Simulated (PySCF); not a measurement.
# PmBr₅ (-2): ligand-field states

Aim: compute the ligand-field states of PmBr₅ (-2).

Computed with PySCF 2.14.0 and routines of our own; the level stands in each step. Atoms count from 0.

### 1 The system as given

6 atoms, charge -2, states of the metal's open shell are computed; geometry from: model geometry, bond lengths from ionic radii.

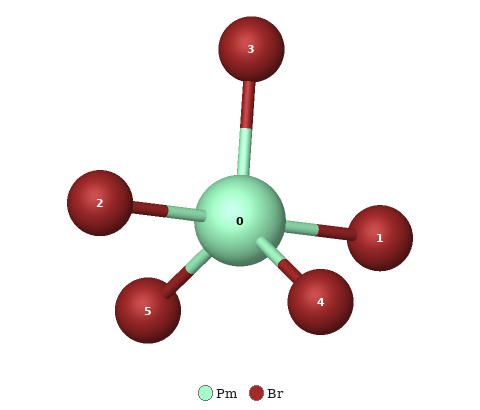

The starting geometry (promethium light green, bromine red); sticks join atoms by distance alone.

### 2 Ligand-field states: state-averaged CASSCF in water

The job: settings as JSON, then the geometry in Å.

```
{"job": {"kind": "lf", "basis": {"metal": "x2c-TZVPall", "ligand": "x2c-SVPall"}, "nevpt": false, "solvent": "water"}, "charge": -2, "metal": "Pm", "open_shell": "f4"}
Pm     0.000000     0.000000     0.000000
Br     0.000000     0.000000     2.770000
Br     0.000000     0.000000    -2.770000
Br     2.770000     0.000000     0.000000
Br    -1.385000     2.398890     0.000000
Br    -1.385000    -2.398890     0.000000
```

Method: state-averaged CASSCF of the metal f shell, state-interaction spin-orbit coupling.

Launch:

```console
$ OMP_NUM_THREADS=1 python lf_run.py task.json out
```

One launch serves the whole session: the jobs run in the order shown.

The log of the run:

```text
basis functions 264, electrons 238, active (4e, 7o)
stage 1: DIIS on the effective Fock matrix, level shift 0.30
cycle   1  E = -23030.3567313930  dE = -2.303e+04  max|g| = 2.604e+00
cycle   2  E = -23033.4352636681  dE = -3.079e+00  max|g| = 2.599e+00
cycle   3  E = -23031.7276388041  dE =  1.708e+00  max|g| = 2.589e+00
cycle   4  E = -23036.4007297069  dE = -4.673e+00  max|g| = 1.480e+00
cycle   5  E = -23037.1402257493  dE = -7.395e-01  max|g| = 1.072e-01
cycle   6  E = -23036.9732615643  dE =  1.670e-01  max|g| = 5.065e-01
cycle   7  E = -23035.3468024257  dE =  1.626e+00  max|g| = 1.653e+00
cycle   8  E = -23027.4732860472  dE =  7.874e+00  max|g| = 5.127e+00
cycle   9  E = -23012.1773787875  dE =  1.530e+01  max|g| = 8.138e+00
cycle  10  E = -23005.7020735926  dE =  6.475e+00  max|g| = 9.553e+00
cycle  11  E = -23002.4718571115  dE =  3.230e+00  max|g| = 6.213e+00
cycle  12  E = -23002.9475364854  dE = -4.757e-01  max|g| = 7.069e+00
cycle  13  E = -23004.7730336083  dE = -1.825e+00  max|g| = 7.545e+00
cycle  14  E = -23006.4056521673  dE = -1.633e+00  max|g| = 7.708e+00
cycle  15  E = -23006.7498005863  dE = -3.441e-01  max|g| = 7.680e+00
stage 2: quasi-Newton rotations from the point of smallest gradient
cycle  17  E = -23037.1944267418  dE = -5.420e-02  max|g| = 6.560e-02
cycle  18  E = -23037.1967044569  dE = -2.278e-03  max|g| = 3.416e-02
cycle  19  E = -23037.1971658994  dE = -4.614e-04  max|g| = 1.574e-03
cycle  20  E = -23037.1971750965  dE = -9.197e-06  max|g| = 6.744e-04
cycle  21  E = -23037.1971758326  dE = -7.361e-07  max|g| = 1.692e-04
cycle  22  E = -23037.1971759018  dE = -6.924e-08  max|g| = 5.817e-05
cycle  23  E = -23037.1971759071  dE = -5.282e-09  max|g| = 1.362e-05
cycle  24  E = -23037.1971759076  dE = -4.547e-10  max|g| = 3.018e-06
converged average energy = -23037.1971759076

 mult deg   label        CASSCF/cm-1   NEVPT2/cm-1
   5   2   5E''                0.0
   5   2   5E'                31.9
   5   1   5A2''              79.9
   5   1   5A1'               97.5
   5   2   5E''              131.4
   5   2   5E'               173.7
   5   1   5A1''             197.5
   5   1   5A2'              378.4
   5   1   5A1'              381.4
   5   2   5E'             14743.4
   5   1   5A2''           14809.8
   5   1   5A1''           14872.5
   5   1   5A1'            14875.4
   5   2   5E''            14935.8
   5   1   5A2'            15134.1
   3   2   3E''            17636.1
   3   1   3A2'            17683.3
   3   1   3A1'            17691.2
   3   2   3E''            17697.8
   3   1   3A2'            17700.5
   3   2   3E'             17713.8
   3   1   3A1''           17724.2
   3   2   3E''            17727.3
   3   2   3E'             17746.3
   3   1   3A2''           17747.9
   3   1   3A1''           22452.6
   3   2   3E'             22487.1
   3   1   3A2''           22489.2
   3   2   3E'             22549.6
   3   2   3E''            22607.9
   3   1   3A2'            22633.1
   3   2   3E''            22888.8
   5   1   5A1'            23118.4
   5   2   5E'             23182.8
   5   2   5E''            23240.9
   5   1   5A2''           23431.6
   5   2   5E'             23473.0
   5   1   5A1''           23519.1
   3   1   3A2''           24294.9
   3   1   3A1''           24355.1
   3   2   3E'             24373.9
   3   1   3A1'            24397.5
   3   2   3E''            24400.6
   3   2   3E'             24477.0
   3   2   3E'             24636.3
   3   2   3E''            24758.7
   3   1   3A1'            24801.5
   3   2   3E''            24824.2
   3   2   3E'             24871.2
   3   1   3A2''           24923.8
   3   1   3A2'            24937.6
   3   1   3A1'            24939.4
   3   1   3A1''           24959.8
   3   2   3E'             25009.7
   3   2   3E''            25013.5
   3   2   3E'             26748.5
   3   2   3E''            26795.7
   3   1   3A1'            26916.8
   3   2   3E''            27635.0
   3   1   3A2'            27714.9

spin-orbit levels / cm-1
      0.00  x1  5E'' 0.45 5E' 0.37 5A2'' 0.14
     48.41  x1  5E'' 0.41 5E' 0.20 5E' 0.16
     81.14  x1  5E' 0.31 5E' 0.20 5A2'' 0.19
     81.18  x1  5E' 0.31 5E' 0.21 5A2'' 0.19
     92.86  x1  5E'' 0.43 5A1' 0.31 5E' 0.15
    101.03  x1  5E'' 0.30 5E' 0.24 5A1' 0.17
    101.16  x1  5E'' 0.30 5E' 0.24 5A1' 0.17
    234.44  x1  5A2' 0.29 5A1' 0.29 5E'' 0.24
    234.49  x1  5A2' 0.29 5A1' 0.29 5E'' 0.24
   1563.54  x1  5A2'' 0.27 5E'' 0.24 5E'' 0.21
   1577.07  x1  5E' 0.36 5E'' 0.25 5E' 0.17
   1577.14  x1  5E' 0.36 5E'' 0.25 5E' 0.17
   1585.32  x1  5E'' 0.40 5E' 0.29 5A1'' 0.28
   1606.03  x1  5A1' 0.26 5E'' 0.23 5A2'' 0.19
   1606.21  x1  5A1' 0.26 5E'' 0.23 5A2'' 0.19
   1619.49  x1  5E' 0.49 5E'' 0.34 5E' 0.11
   1639.80  x1  5E' 0.26 5A2' 0.16 5A1' 0.15
   1639.86  x1  5E' 0.26 5A2' 0.16 5A1' 0.15
   1710.00  x2  5E'' 0.32 5A2' 0.25 5A1' 0.25
   3239.12  x1  5E' 0.50 5E'' 0.40 5E'' 0.04
   3256.69  x1  5A2'' 0.25 5E' 0.23 5E'' 0.22
   3256.85  x1  5A2'' 0.25 5E' 0.23 5E'' 0.22
   3257.41  x1  5E' 0.41 5E'' 0.26 5E'' 0.18
   3271.79  x1  5A1'' 0.26 5A1' 0.19 5E' 0.19
   3271.94  x1  5A1'' 0.26 5A1' 0.19 5E' 0.19
   3284.66  x1  5E'' 0.52 5A1'' 0.16 5A2'' 0.15
   3284.81  x1  5E'' 0.52 5A1'' 0.16 5A2'' 0.15
   3294.36  x1  5E' 0.59 5A1' 0.25 5E' 0.14
   3332.38  x2  5E' 0.28 5A2' 0.19 5A1' 0.19
   3391.03  x1  5A2' 0.53 5E'' 0.34 5E' 0.06
```

Run time: 1.7 min. Hardware: 1 thread of Arm Neoverse V2, shared host; peak memory 1 GiB.

Key values:

```
             quantity      value
spin-orbit constant ζ  1055 cm⁻¹
```

Powder susceptibility:

```
T (K)  χT (cm³ K/mol)  μ(eff)
    2           0.035    0.53
    5           0.088    0.84
   10           0.177    1.19
   20           0.346    1.66
   30           0.492    1.99
   50           0.681    2.33
   75           0.787    2.51
  100           0.839    2.59
  150           0.892    2.67
  200           0.924    2.72
  250           0.949    2.75
  300           0.972    2.79
```

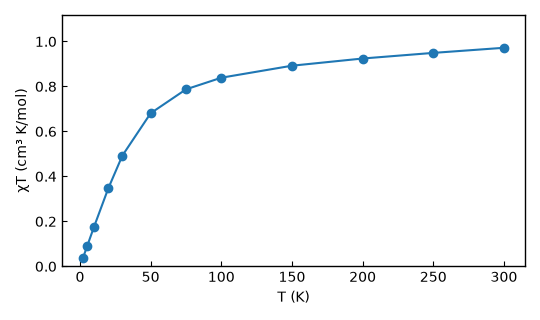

χT against temperature.

The fields below are evaluated on a grid from the run's orbitals.

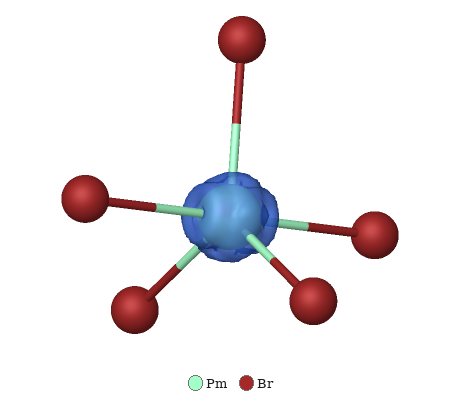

Spin density at ±0.5 e/Å³ (alpha excess blue, beta excess red).

In these pictures sticks join atoms by distance alone, so bonds to metals can be missing or extra.

### 3 Outcome

```
                                                         quantity       value
   spin-orbit constant ζ (step 2, state-averaged CASSCF in water)   1055 cm⁻¹
ground multiplicity, μ(eff) at 300 K (step 2, 5 donors at 2.77 Å)  5, 2.79 μB
```

In step 2, χT goes from 0.04 at 2 K to 0.97 cm³ K/mol at 300 K, as higher levels fill or mix in.
